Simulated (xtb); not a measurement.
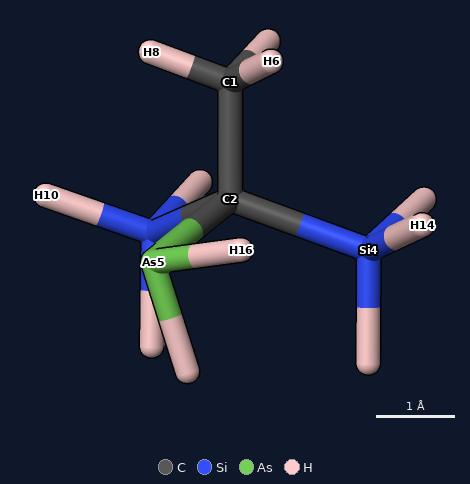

**Figure 1.** The structure as given in the input (stick view, seen at an oblique angle; atoms are numbered from 1 in the order of the input). Bond lengths as drawn: As–C 2.00 Å, As–H 1.50 to 1.52 Å, C–C 1.53 Å, C–H 1.09 Å, C–Si 1.90 to 1.91 Å and H–Si 1.47 Å.

# Geometry relaxation of C2H11AsSi2 (part 1 of 3)

- system: C2H11AsSi2, SMILES CC([SiH3])([SiH3])[AsH2]
- method: GFN2-xTB, GBSA solvent thf (xtb 6.7.1 later snapshot)

The geometry was optimised with GFN2-xTB.

## What the program printed
```
* xtb version 6.7.1
   ID    Z sym.   atoms
    1    6 C      1, 2
    2   14 Si     3, 4
    3   33 As     5
    4    1 H      6-16

           -------------------------------------------------
          |                Calculation Setup                |
           -------------------------------------------------

          program call               : xtb start.xyz --input xtb.inp --gfn 2 --gbsa thf --opt
          coordinate file            : start.xyz
          omp threads                :                     1

           -------------------------------------------------
          |                 G F N 2 - x T B                 |
           -------------------------------------------------

      * Hamiltonian:
        H0-scaling (s, p, d)           1.850000    2.230000    2.230000
        zeta-weighting                 0.500000
      * Dispersion:
        s8                             2.700000
        a1                             0.520000
        a2                             5.000000
        s9                             5.000000
      * Repulsion:
        kExp                           1.500000    1.000000
        rExp                           1.000000
      * Coulomb:
        alpha                          2.000000
        third order                    shell-resolved
        anisotropic                    true
        a3                             3.000000
        a5                             4.000000
        cn-shift                       1.200000
        cn-exp                         4.000000
        max-rad                        5.000000

      * Solvation model:               GBSA
        Solvent                        thf
        Parameter file                 internal GFN2-xTB/GBSA
        Dielectric constant                7.6000E+00
        Reference state                gsolv [1 M gas/solution]
        Free energy shift                  3.3994E-03 Eh       2.1331E+00 kcal/mol
        Temperature                        2.9815E+02 K
        Density                            8.8300E-01 kg/L
        Solvent mass                       7.2106E+01 g/mol
        Interaction kernel             Still
        Born radius scaling (c1)           1.5128E+00
        Born radii integrator          GBOBC
        Born offset                        6.0704E-04 a0       1.1471E-03 AA
        H-bond correction              true
        Ion screening                  false
        Surface tension                    1.0000E-05 Eh       1.5569E+01 dyn/cm
        Grid points                              2030 per atom

          ...................................................
          :                      SETUP                      :
          :.................................................:
          :  # basis functions                  49          :
          :  # atomic orbitals                  46          :
          :  # shells                           24          :
          :  # electrons                        32          :
          :  max. iterations                   250          :
          :  Hamiltonian                  GFN2-xTB          :
          :  restarted?                      false          :
          :  GBSA solvation                   true          :
          :  PC potential                    false          :
          :  electronic temp.          300.0000000     K    :
          :  accuracy                    1.0000000          :
          :  -> integral cutoff          0.2500000E+02      :
          :  -> integral neglect         0.1000000E-07      :
          :  -> SCF convergence          0.1000000E-05 Eh   :
          :  -> wf. convergence          0.1000000E-03 e    :
          :  Broyden damping             0.4000000          :
          :  net charge                          0          :
          :  unpaired electrons                  0          :
          ...................................................

 iter      E             dE          RMSdq      gap      omega  full diag
   1    -15.6417566 -0.156418E+02  0.773E+00    4.70       0.0  T
   2    -15.8417905 -0.200034E+00  0.437E+00    4.09       1.0  T
   3    -15.8522793 -0.104889E-01  0.229E+00    4.51       1.0  T
   4    -15.8529177 -0.638339E-03  0.980E-01    4.62       1.0  T
   5    -15.8530863 -0.168694E-03  0.291E-01    4.60       1.0  T
   6    -15.8532317 -0.145319E-03  0.239E-01    4.63       1.0  T
   7    -15.8533476 -0.115904E-03  0.115E-01    4.62       1.0  T
   8    -15.8533720 -0.244753E-04  0.462E-02    4.62       1.0  T
   9    -15.8533736 -0.154878E-05  0.280E-02    4.62       1.0  T
  10    -15.8533754 -0.180438E-05  0.922E-03    4.62       2.7  T
  11    -15.8533754  0.410130E-07  0.881E-03    4.62       2.8  T
  12    -15.8533755 -0.145060E-06  0.273E-03    4.62       9.1  T
  13    -15.8533755 -0.117761E-07  0.914E-04    4.62      27.4  T
  14    -15.8533755 -0.577371E-09  0.400E-04    4.62      62.4  T

   *** convergence criteria satisfied after 14 iterations ***

         #    Occupation            Energy/Eh            Energy/eV
      -------------------------------------------------------------
         1        2.0000           -0.7495935             -20.3975
       ...           ...                  ...                  ...
        10        2.0000           -0.4385437             -11.9334
        11        2.0000           -0.4361726             -11.8689
        12        2.0000           -0.4323806             -11.7657
        13        2.0000           -0.4234672             -11.5231
        14        2.0000           -0.4168803             -11.3439
        15        2.0000           -0.3842940             -10.4572
        16        2.0000           -0.3749151             -10.2020 (HOMO)
        17                         -0.2050925              -5.5808 (LUMO)
        18                         -0.1904909              -5.1835
        19                         -0.1847133              -5.0263
        20                         -0.1781874              -4.8487
        21                         -0.1722691              -4.6877
       ...                                ...                  ...
        46                          1.0053106              27.3559
      -------------------------------------------------------------
                  HL-Gap            0.1698226 Eh            4.6211 eV
             Fermi-level           -0.2900038 Eh           -7.8914 eV

 SCC (total)                   0 d,  0 h,  0 min,  0.011 sec
 SCC setup                      ...        0 min,  0.002 sec ( 21.427%)
 Dispersion                     ...        0 min,  0.000 sec (  0.459%)
 classical contributions        ...        0 min,  0.000 sec (  0.096%)
 integral evaluation            ...        0 min,  0.001 sec ( 10.489%)
 iterations                     ...        0 min,  0.005 sec ( 46.227%)
 molecular gradient             ...        0 min,  0.002 sec ( 20.702%)
 printout                       ...        0 min,  0.000 sec (  0.484%)

         :::::::::::::::::::::::::::::::::::::::::::::::::::::
         ::                     SUMMARY                     ::
         :::::::::::::::::::::::::::::::::::::::::::::::::::::
         :: total energy             -15.699432213740 Eh    ::
         :: w/o Gsasa/hb/shift       -15.689880072837 Eh    ::
         :: gradient norm              0.004116588887 Eh/a0 ::
         :: HOMO-LUMO gap              4.621109246867 eV    ::
         ::.................................................::
         :: SCC energy               -15.853325077608 Eh    ::
         :: -> isotropic ES            0.028448670225 Eh    ::
         :: -> anisotropic ES          0.005520140057 Eh    ::
         :: -> anisotropic XC          0.006423310954 Eh    ::
         :: -> dispersion             -0.014947189163 Eh    ::
         :: -> Gsolv                  -0.008967327144 Eh    ::
         ::    -> Gelec                0.000584813758 Eh    ::
         ::    -> Gsasa               -0.010358126228 Eh    ::
         ::    -> Ghb                 -0.002593379732 Eh    ::
         ::    -> Gshift               0.003399365057 Eh    ::
         :: repulsion energy           0.153892863868 Eh    ::
         :: add. restraining           0.000000000000 Eh    ::
         :: total charge              -0.000000000000 e     ::
         :::::::::::::::::::::::::::::::::::::::::::::::::::::

      -----------------------------------------------------------
     |                   =====================                   |
     |                        A N C O P T                        |
     |                   =====================                   |
     |               Approximate Normal Coordinate               |
     |                Rational Function Optimizer                |
      -----------------------------------------------------------

          ...................................................
          :                      SETUP                      :
          :.................................................:
          :   optimization level            normal          :
          :   max. optcycles                   200          :
          :   ANC micro-cycles                  20          :
          :   degrees of freedom                42          :
          :.................................................:
          :   RF solver                   davidson          :
          :   write xtbopt.log                true          :
          :   linear?                        false          :
          :   energy convergence         0.5000000E-05 Eh   :
          :   grad. convergence          0.1000000E-02 Eh/α :
          :   maximum RF displ.          1.0000000          :
          :   Hlow (freq-cutoff)         0.1000000E-01      :
          :   Hmax (freq-cutoff)         5.0000000          :
          :   S6 in model hess.         20.0000000          :
          ...................................................

generating ANC from exact Hessian ...
Using Lindh-Hessian (1995)
 Shifting diagonal of input Hessian by    9.6096215815814554E-003
 Lowest  eigenvalues of input Hessian
    0.000000    0.000000    0.000000    0.000000    0.000000    0.000000
    0.010000    0.010315    0.010540    0.011275    0.011408    0.012517
    0.014384    0.015360    0.015458    0.017369    0.017843    0.022125
 Highest eigenvalues
    0.600109    0.634517    0.762046    1.091084    1.095847    1.122332

........................................................................
.............................. CYCLE    1 ..............................
........................................................................

 iter      E             dE          RMSdq      gap      omega  full diag
   1    -15.8533755 -0.158534E+02  0.896E-05    4.62       0.0  T
   2    -15.8533755 -0.741451E-11  0.488E-05    4.62     512.2  T
   3    -15.8533755 -0.781597E-12  0.441E-05    4.62     566.6  T
     SCC iter.                  ...        0 min,  0.001 sec
     gradient                   ...        0 min,  0.002 sec
 * total energy  :   -15.6994322 Eh     change       -0.9214141E-10 Eh
   gradient norm :     0.0041169 Eh/α   predicted     0.0000000E+00 (-100.00%)
   displ. norm   :     0.0562222 α      lambda       -0.1110332E-03
   maximum displ.:     0.0261453 α      in ANC's #17, #13, #16, ...

........................................................................
.............................. CYCLE    2 ..............................
........................................................................

 iter      E             dE          RMSdq      gap      omega  full diag
   1    -15.8527891 -0.158528E+02  0.149E-01    4.65       0.0  T
   2    -15.8527909 -0.172349E-05  0.943E-02    4.65       1.0  T
   3    -15.8527871  0.381032E-05  0.448E-02    4.65       1.0  T
   4    -15.8527918 -0.469055E-05  0.203E-02    4.65       1.2  T
   5    -15.8527918 -0.109368E-07  0.146E-02    4.65       1.7  T
   6    -15.8527920 -0.205031E-06  0.412E-03    4.65       6.1  T
   7    -15.8527920 -0.191096E-07  0.957E-04    4.65      26.1  T
   8    -15.8527920 -0.371255E-09  0.651E-04    4.65      38.4  T
     SCC iter.                  ...        0 min,  0.003 sec
     gradient                   ...        0 min,  0.002 sec
 * total energy  :   -15.6994908 Eh     change       -0.5858347E-04 Eh
   gradient norm :     0.0016544 Eh/α   predicted    -0.5569112E-04 (  -4.94%)
   displ. norm   :     0.0299259 α      lambda       -0.1069189E-04
   maximum displ.:     0.0209066 α      in ANC's #11, #6, #8, ...

........................................................................
.............................. CYCLE    3 ..............................
........................................................................

 iter      E             dE          RMSdq      gap      omega  full diag
   1    -15.8522290 -0.158522E+02  0.420E-02    4.65       0.0  T
   2    -15.8522291 -0.887260E-07  0.266E-02    4.65       1.0  T
   3    -15.8522291  0.101056E-07  0.627E-03    4.65       4.0  T
   4    -15.8522291 -0.399990E-07  0.511E-03    4.65       4.9  T
   5    -15.8522292 -0.261064E-07  0.145E-03    4.65      17.3  T
   6    -15.8522292 -0.278023E-08  0.118E-03    4.65      21.2  T
   7    -15.8522292 -0.100146E-08  0.526E-04    4.65      47.5  T
   8    -15.8522292 -0.187208E-09  0.280E-04    4.65      89.4  T
     SCC iter.                  ...        0 min,  0.003 sec
     gradient                   ...        0 min,  0.002 sec
 * total energy  :   -15.6994931 Eh     change       -0.2278688E-05 Eh
   gradient norm :     0.0008351 Eh/α   predicted    -0.5346895E-05 ( 134.65%)
   displ. norm   :     0.0188300 α      lambda       -0.6461419E-05
   maximum displ.:     0.0128899 α      in ANC's #11, #15, #10, ...

   *** GEOMETRY OPTIMIZATION CONVERGED AFTER 3 ITERATIONS ***

------------------------------------------------------------------------
 total energy gain   :        -0.0000609 Eh       -0.0382 kcal/mol
 total RMSD          :         0.0188956 a0        0.0100 Å
 total power (kW/mol):        -0.0532646 (step)   -6.8584 (real)
------------------------------------------------------------------------

 ANCopt (total)                0 d,  0 h,  0 min,  0.023 sec
 optimizer setup                ...        0 min,  0.000 sec (  0.154%)
 model hessian                  ...        0 min,  0.002 sec (  9.395%)
 ANC generation                 ...        0 min,  0.000 sec (  1.026%)
 coordinate transformation      ...        0 min,  0.000 sec (  0.105%)
 single point calculation       ...        0 min,  0.020 sec ( 84.801%)
 optimization log               ...        0 min,  0.000 sec (  0.649%)
 hessian update                 ...        0 min,  0.000 sec (  0.072%)
 rational function              ...        0 min,  0.000 sec (  1.090%)

================
 final structure:
================
16
 xtb: 6.7.1
C           -1.03949021721279        0.49930471640673        1.18651612946095
C           -0.10401694118910        0.16838323938101        0.01817548255690
Si           1.60768819447465        0.95364555045734        0.31637725661954
Si           0.00315511481405       -1.71254282888928       -0.23666551545943
As          -0.86700404114788        1.07671941738968       -1.60296240193306
H           -2.04001103587821        0.09689936393586        1.00306977365158
H           -0.67173895330147        0.07698809364384        2.12204426621794
H           -1.13251231895171        1.58150715142684        1.31614336813892
H            2.19143726758341        0.42948873723019        1.55842883209941
H            1.45816754123170        2.41343527588174        0.44167428953038
H            2.51192227043875        0.66598049354298       -0.80644105812348
H            0.51131498127340       -2.35982533906831        0.98191832527648
H            0.89285648315129       -2.03858870705510       -1.35941340065424
H           -1.33792378603872       -2.25321729641639       -0.51695532363478
H           -0.01004640966606        0.33717083236027       -2.59552527683066
H           -1.97380014958132        0.06462229977261       -1.82639474691646

 Bond Distances (Angstroems)
 ---------------------------
C1-C2=1.5329         C1-H6=1.0939         C1-H7=1.0903         C1-H8=1.0939         C2-C1=1.5329         C2-Si3=1.9067
C2-Si4=1.9011        C2-As5=2.0088        Si3-C2=1.9067        Si3-H9=1.4691        Si3-H10=1.4728       Si3-H11=1.4701
Si4-C2=1.9011        Si4-H12=1.4704       Si4-H13=1.4692       Si4-H14=1.4729       As5-C2=2.0088        As5-H15=1.5055
As5-H16=1.5163       H6-C1=1.0939         H7-C1=1.0903         H8-C1=1.0939         H9-Si3=1.4691        H10-Si3=1.4728
H11-Si3=1.4701       H12-Si4=1.4704       H13-Si4=1.4692       H14-Si4=1.4729       H15-As5=1.5055       H16-As5=1.5163
 C  H  Rav=1.0927 sigma=0.0017  Rmin=1.0903  Rmax=1.0939     3
 C  C  Rav=1.5329 sigma=0.0000  Rmin=1.5329  Rmax=1.5329     1
 Si H  Rav=1.4707 sigma=0.0016  Rmin=1.4691  Rmax=1.4729     6
 Si C  Rav=1.9039 sigma=0.0028  Rmin=1.9011  Rmax=1.9067     2
 As H  Rav=1.5109 sigma=0.0054  Rmin=1.5055  Rmax=1.5163     2
 As C  Rav=2.0088 sigma=0.0000  Rmin=2.0088  Rmax=2.0088     1

 selected bond angles (degree)
 --------------------
H6-C1-C2=110.55                H7-C1-C2=111.38                H7-C1-H6=108.05                H8-C1-C2=110.84
H8-C1-H6=107.82                H8-C1-H7=108.07                Si3-C2-C1=109.86               Si4-C2-C1=110.50
Si4-C2-Si3=112.20              As5-C2-C1=106.60               As5-C2-Si3=106.32              As5-C2-Si4=111.14
H9-Si3-C2=110.00               H10-Si3-C2=109.29              H10-Si3-H9=108.79              H11-Si3-C2=110.62
H11-Si3-H9=109.36              H11-Si3-H10=108.75             H12-Si4-C2=110.12              H13-Si4-C2=110.86
H13-Si4-H12=109.05             H14-Si4-C2=109.72              H14-Si4-H12=108.11             H14-Si4-H13=108.94
H15-As5-C2= 95.38              H16-As5-C2= 95.41              H16-As5-H15= 89.45

 selected dihedral angles (degree)
```

The xtb run behind this (16 atoms in its input) needed 0.06 s of wall time on one thread of Arm Neoverse V2. Launch command: `xtb start.xyz --input xtb.inp --gfn 2 --gbsa thf --opt > run.log 2> xtb.err`. The host was shared with other jobs, which can slow a run.
